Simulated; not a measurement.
# Run report: Zn8Ga16O31H (charge −1), single-point calculation (part 1 of 2)

- system: Zn8Ga16O31H (defect cell, 56 atoms in the cell, total charge −1)
- method: DFT, HSE06, PAW, plane waves (unnamed code)

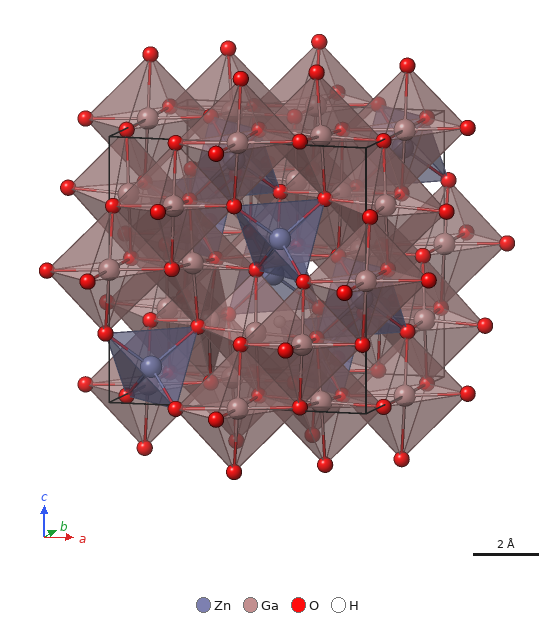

The input geometry (polyhedral view of the cell of the calculation, seen slightly off an axis; polyhedra are completed across the faces of the cell).

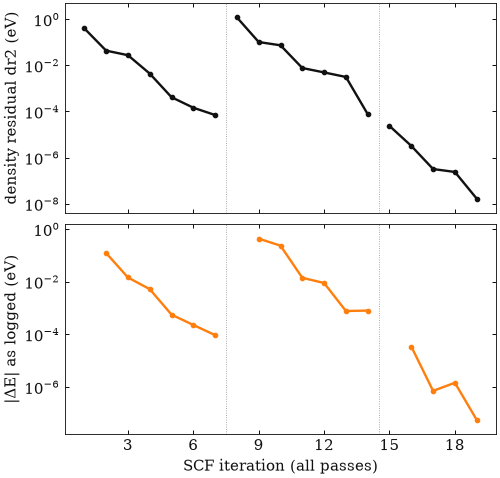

Convergence of the self-consistent field: density residual dr2 and size of the energy change against the SCF iteration. The run starts with a semilocal functional; after that each stretch between dotted lines is one SCF of the hybrid functional between two exact rebuilds of the exchange operator by the outer loop. Early passes are stopped at a loose threshold. The passes take 7, 7 and 5 iterations.

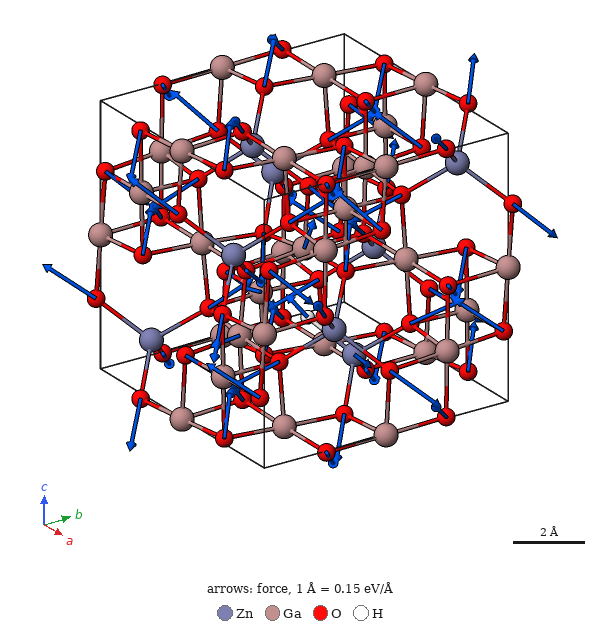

Forces on the atoms as blue arrows (ball-and-stick view of the cell of the calculation, seen at an oblique angle); the smallest are left out. The largest act on O25, O40, O44 (0.28 eV/Å); O29, O39, O45, O49 (0.27 eV/Å); O26, O27, O32, O38, O53, O55 (0.27 eV/Å); O30, O41, O42, O43, O48, O50 (0.26 eV/Å), among others. Atoms are counted from 1 in the order of the input and aren't labelled in the picture. 

These pictures come from the run below.

## The input
```yaml
crystal:
  lattice:
    - [8.340016, 0.000000, 0.000000]
    - [0.000000, 8.340016, 0.000000]
    - [0.000000, 0.000000, 8.340016]
  atoms:
    - { symbol: Zn, position: [0.871877, 0.372785, 0.376473] }
    - { symbol: Zn, position: [0.373182, 0.871554, 0.376398] }
    - { symbol: Zn, position: [0.373358, 0.373004, 0.877565] }
    - { symbol: Zn, position: [0.125213, 0.124776, 0.122246] }
    - { symbol: Zn, position: [0.875676, 0.875318, 0.874081] }
    - { symbol: Zn, position: [0.623044, 0.622687, 0.128905] }
    - { symbol: Zn, position: [0.626739, 0.124978, 0.624288] }
    - { symbol: Zn, position: [0.125395, 0.626352, 0.624279] }
    - { symbol: Ga, position: [0.501458, 0.997597, 0.998260] }
    - { symbol: Ga, position: [0.749582, 0.250078, 0.999547] }
    - { symbol: Ga, position: [0.751526, 0.998290, 0.248787] }
    - { symbol: Ga, position: [0.997950, 0.501087, 0.998239] }
    - { symbol: Ga, position: [0.250422, 0.749189, 0.999608] }
    - { symbol: Ga, position: [0.000414, 0.000056, 0.499484] }
    - { symbol: Ga, position: [0.500317, 0.499974, 0.510318] }
    - { symbol: Ga, position: [0.249995, 0.249560, 0.499874] }
    - { symbol: Ga, position: [0.235727, 0.498110, 0.249766] }
    - { symbol: Ga, position: [0.498544, 0.235527, 0.249663] }
    - { symbol: Ga, position: [0.750105, 0.749817, 0.499258] }
    - { symbol: Ga, position: [0.250405, 0.999637, 0.749562] }
    - { symbol: Ga, position: [0.750769, 0.500730, 0.750948] }
    - { symbol: Ga, position: [0.998586, 0.751140, 0.248823] }
    - { symbol: Ga, position: [0.000014, 0.250035, 0.749520] }
    - { symbol: Ga, position: [0.501047, 0.750368, 0.750910] }
    - { symbol: O, position: [0.511274, 0.004691, 0.238223] }
    - { symbol: O, position: [0.734785, 0.239024, 0.238924] }
    - { symbol: O, position: [0.510962, 0.239319, 0.014185] }
    - { symbol: O, position: [0.738768, 0.011396, 0.011145] }
    - { symbol: O, position: [0.005013, 0.510909, 0.238258] }
    - { symbol: O, position: [0.239325, 0.734383, 0.238984] }
    - { symbol: O, position: [0.011741, 0.738375, 0.011194] }
    - { symbol: O, position: [0.239684, 0.510556, 0.014241] }
    - { symbol: O, position: [0.012042, 0.011707, 0.737948] }
    - { symbol: O, position: [0.239998, 0.239634, 0.736820] }
    - { symbol: O, position: [0.012498, 0.239741, 0.510151] }
    - { symbol: O, position: [0.240143, 0.012153, 0.510177] }
    - { symbol: O, position: [0.266056, 0.265630, 0.259290] }
    - { symbol: O, position: [0.491296, 0.266743, 0.482778] }
    - { symbol: O, position: [0.267130, 0.490894, 0.482846] }
    - { symbol: O, position: [0.510844, 0.510512, 0.742479] }
    - { symbol: O, position: [0.738666, 0.738373, 0.737965] }
    - { symbol: O, position: [0.511136, 0.735476, 0.510091] }
    - { symbol: O, position: [0.735783, 0.510827, 0.510086] }
    - { symbol: O, position: [0.760205, 0.759862, 0.260976] }
    - { symbol: O, position: [0.989451, 0.989069, 0.260394] }
    - { symbol: O, position: [0.989126, 0.760980, 0.487262] }
    - { symbol: O, position: [0.761271, 0.988791, 0.487213] }
    - { symbol: O, position: [0.760657, 0.262717, 0.760931] }
    - { symbol: O, position: [0.989185, 0.489512, 0.760471] }
    - { symbol: O, position: [0.988043, 0.262864, 0.988517] }
    - { symbol: O, position: [0.759106, 0.489668, 0.989594] }
    - { symbol: O, position: [0.263024, 0.760329, 0.761011] }
    - { symbol: O, position: [0.489836, 0.988825, 0.760522] }
    - { symbol: O, position: [0.489990, 0.758735, 0.989650] }
    - { symbol: O, position: [0.263201, 0.987648, 0.988535] }
    - { symbol: H, position: [0.508686, 0.507824, 0.254101] }
  symmetry: { detect: false }
kpoints:
  mp_grid: { grid: [1, 1, 1], shift: [0.25, 0.25, 0.25] }
hamiltonian:
  xc: hse06
total_charge: -1
scf:
  occupations: { method: fermi_dirac, width: 0.01 }
output:
  forces: true
  eigenvalues: true
  populations: true
  charged_corrections: { epsilon: 10.4 }
  eigenstates: { kpoints: [[0.25, 0.25, 0.25]], e_range: [-6.0, 6.0], localisation: true }
```

Command:
```bash
dft run in.yaml --threads 8 --pin off --max-ram 17100MiB --runs-dir r --events-out ev --progress --plain
```

## The program's output
```
Pseudopotentials: kind: paw
Functional definition: HSE06
  parameter a = 0.25
  parameter omega = 0.11/bohr
  exchange = pbe_x - a*pbe_x_sr(omega) + a*exact_x_sr(omega)
  correlation = pbe_c
Crystal: 56 atoms, lattice volume = 580.097 Å³
Basis set: ecut = 420 eV, 11363 PW (Γ), exchange–correlation on 120×120×120 points (8 copies of the dense FFT grid, shifted against one another)
Bands: 302, of which v1, the nominal top of the filled ones, is band 246 counted from 1 (245 counted from 0)
Symmetry: 1 space group operations
k-points: 1
Non-local potential: Zn, projectors of the file, l = 0: 2, l = 1: 2, l = 2: 3, l = 3: 1
Non-local potential: Ga, projectors of the file, l = 0: 2, l = 1: 2, l = 2: 3, l = 3: 1
Non-local potential: O, projectors of the file, l = 0: 2, l = 1: 2, l = 2: 1
Non-local potential: H, projectors of the file, l = 0: 2, l = 1: 1
PAW form: soft (Blöchl's): semilocal exchange-correlation on the pseudo side does not see the compensation charge
PAW frozen core: Zn, regenerated for the run's functional, and the local potential with it (the file was generated under x = pbe(κ = 0.804, μ = 0.2195149727645171), c = pbe(β = 0.06672455060314922))
PAW frozen core: Ga, regenerated for the run's functional, and the local potential with it (the file was generated under x = pbe(κ = 0.804, μ = 0.2195149727645171), c = pbe(β = 0.06672455060314922))
PAW frozen core: O, regenerated for the run's functional, and the local potential with it (the file was generated under x = pbe(κ = 0.804, μ = 0.2195149727645171), c = pbe(β = 0.06672455060314922))
PAW one-centre angular grid: Zn, 590 points (default); XC on 64 Gauss nodes
PAW one-centre angular grid: Ga, 590 points (default); XC on 64 Gauss nodes
PAW one-centre angular grid: O, 110 points (default); XC on 96 Gauss nodes
PAW one-centre angular grid: H, 110 points (default); XC on 64 Gauss nodes
Initial density: superposition of atomic densities (neutral atoms scaled as one to the charged cell's electrons: chi_scale 0, normalization atom), corrected by the library's trained network
Initial wavefunctions: pseudopotential atomic-orbital guess
Functional: x = pbe(κ = 0.804, μ = 0.2195149727645171), c = pbe(β = 0.06672455060314922), warm-up for x = pbe(κ = 0.804, μ = 0.2195149727645171) + 0.25 (exact − pbe) at short range (hse, ω = 0.20786987370883472 Å⁻¹), c = pbe(β = 0.06672455060314922); HSE06 as pw.x's `hse` composes it (authors' and Libxc's form: `xc: wpbeh`)
SCF iter   1: F=—  HF=-104691.263828 eV  |F-HF|=—  |Δ(HF+E_count)|=         —  Δρ=1.06e-2  dr2=3.97e-1  ethr=1.77e-3  ⟨swp⟩=16.0  Hψ=1526  notcnv=0
preconditioner: auto → none  [insulator: Δε(μ)=0.995 eV  Ē_g=16.452 eV  σ=0.010 eV  W_gap=1.00  n_scr=178 (ndim 8)  ℏωp=34.2 eV  f_vac=0.022  D(μ)=0.00/eV (n_scr^D=0)]
SCF iter   2: F=—  HF=-104691.142503 eV  |F-HF|=—  |Δ(HF+E_count)|=   1.21e-1  Δρ=3.04e-3  dr2=4.32e-2  ethr=8.07e-5  ⟨swp⟩=7.0  Hψ=939  notcnv=0  defer=3
SCF iter   3: F=—  HF=-104691.128170 eV  |F-HF|=—  |Δ(HF+E_count)|=   1.43e-2  Δρ=2.07e-3  dr2=2.74e-2  ethr=8.78e-6  ⟨swp⟩=8.0  Hψ=934  notcnv=0  defer=3
SCF iter   4: F=—  HF=-104691.123019 eV  |F-HF|=—  |Δ(HF+E_count)|=   5.15e-3  Δρ=9.86e-4  dr2=4.37e-3  ethr=5.58e-6  ⟨swp⟩=7.0  Hψ=802  notcnv=0  defer=3
iter 5 solved again at ethr=8.40e-8 eV; its pass at ethr=8.87e-7 eV (dr2=4.13e-4 eV) is discarded
SCF iter   5: F=—  HF=-104691.122464 eV  |F-HF|=—  |Δ(HF+E_count)|=   5.55e-4  Δρ=3.02e-4  dr2=4.14e-4  ethr=8.40e-8  ⟨swp⟩=4.0  Hψ=1282  notcnv=0  defer=4
SCF iter   6: F=—  HF=-104691.122688 eV  |F-HF|=—  |Δ(HF+E_count)|=   2.24e-4  Δρ=1.57e-4  dr2=1.45e-4  ethr=8.40e-8  ⟨swp⟩=5.0  Hψ=781  notcnv=0  defer=3
SCF iter   7: F=-104691.122715 eV  HF=-104691.122781 eV  |F-HF|=6.51e-5  |Δ(HF+E_count)|=   9.24e-5  Δρ=8.30e-5  dr2=6.99e-5  ethr=2.94e-8  ⟨swp⟩=5.0  Hψ=696  notcnv=0  defer=3
SCF 1 stopped early in 7 iterations: F = -104691.122715 eV  dr2 = 6.99e-5
  greatest PAW one-centre occupation: 0.998 electrons in one spin orbital (limit 2), on the Ga atom at site 14 (counted from 0), in its partial waves of l = 2
Initial density: handed on by an earlier stage of this run
Initial wavefunctions: those handed on with the density
Functional: x = pbe(κ = 0.804, μ = 0.2195149727645171) + 0.25 (exact − pbe) at short range (hse, ω = 0.20786987370883472 Å⁻¹), c = pbe(β = 0.06672455060314922); HSE06 as pw.x's `hse` composes it (authors' and Libxc's form: `xc: wpbeh`)
Exchange kernel: α = 0.2500, screened, ω = 0.2079 Å⁻¹, Wigner–Seitz truncation, v(0) = 804.6724 eV·Å³, q-mesh 1×1×1, nearest image of the exchange supercell L = 8.34 Å, pair-density grid 45×45×45, without the augmentation charges, whose exchange is taken in its separable form (sized by the pseudopotential files, 60×60×60 at the most), smooth part of the exchange summed in real space on grids 42×48
Frozen-core exchange: fock
SCF iter   1: F=—  HF=-104695.528133 eV  |F-HF|=—  |Δ(HF+E_count)|=         —  Δρ=2.10e-2  dr2=1.19e0  ethr=1.42e-7  ⟨swp⟩=14.0  Hψ=1691  notcnv=0
preconditioner: auto → none  [insulator: Δε(μ)=1.345 eV  Ē_g=19.734 eV  σ=0.010 eV  W_gap=1.00  n_scr=178 (ndim 8)  ℏωp=34.2 eV  f_vac=0.013  D(μ)=0.00/eV (n_scr^D=0)]
SCF iter   2: F=—  HF=-104695.100101 eV  |F-HF|=—  |Δ(HF+E_count)|=   4.28e-1  Δρ=5.34e-3  dr2=1.02e-1  ethr=1.42e-7  ⟨swp⟩=5.0  Hψ=1395  notcnv=0
SCF iter   3: F=—  HF=-104695.331285 eV  |F-HF|=—  |Δ(HF+E_count)|=   2.31e-1  Δρ=5.45e-3  dr2=7.36e-2  ethr=1.42e-7  ⟨swp⟩=5.0  Hψ=1350  notcnv=0
SCF iter   4: F=—  HF=-104695.317354 eV  |F-HF|=—  |Δ(HF+E_count)|=   1.39e-2  Δρ=1.86e-3  dr2=7.63e-3  ethr=1.42e-7  ⟨swp⟩=4.0  Hψ=1076  notcnv=0
SCF iter   5: F=—  HF=-104695.326161 eV  |F-HF|=—  |Δ(HF+E_count)|=   8.81e-3  Δρ=9.68e-4  dr2=4.91e-3  ethr=1.42e-7  ⟨swp⟩=5.0  Hψ=1061  notcnv=0
SCF iter   6: F=—  HF=-104695.325401 eV  |F-HF|=—  |Δ(HF+E_count)|=   7.61e-4  Δρ=5.48e-4  dr2=3.12e-3  ethr=1.42e-7  ⟨swp⟩=4.0  Hψ=1053  notcnv=0
SCF iter   7: F=-104695.324576 eV  HF=-104695.324612 eV  |F-HF|=3.57e-5  |Δ(HF+E_count)|=   7.89e-4  Δρ=1.02e-4  dr2=7.65e-5  ethr=1.42e-7  ⟨swp⟩=5.0  Hψ=753  notcnv=0
SCF 2 stopped early in 7 iterations: F = -104695.324576 eV  dr2 = 7.65e-5
  Residual-converged pass: ⟨swp⟩=4.0  Hψ=1032  notcnv=0  max |occ|·‖R‖ = 4.5e-6 eV (tolerance 6.7e-6 eV)  dr2=7.26e-5  dr2_onsite=6.31e-6  max |Δocc| = 0.0e0
hybrid outer 1: dexx = +2.862e-1 eV, tail = 8.42e-4 eV
```

Timing: a run of the HSE06 single point behind this (56 atoms in its input) took 11 s of wall time on one NVIDIA GB200 GPU, with 8 threads of Arm Neoverse V2. The host was shared with other jobs. The unnamed code was a development build.
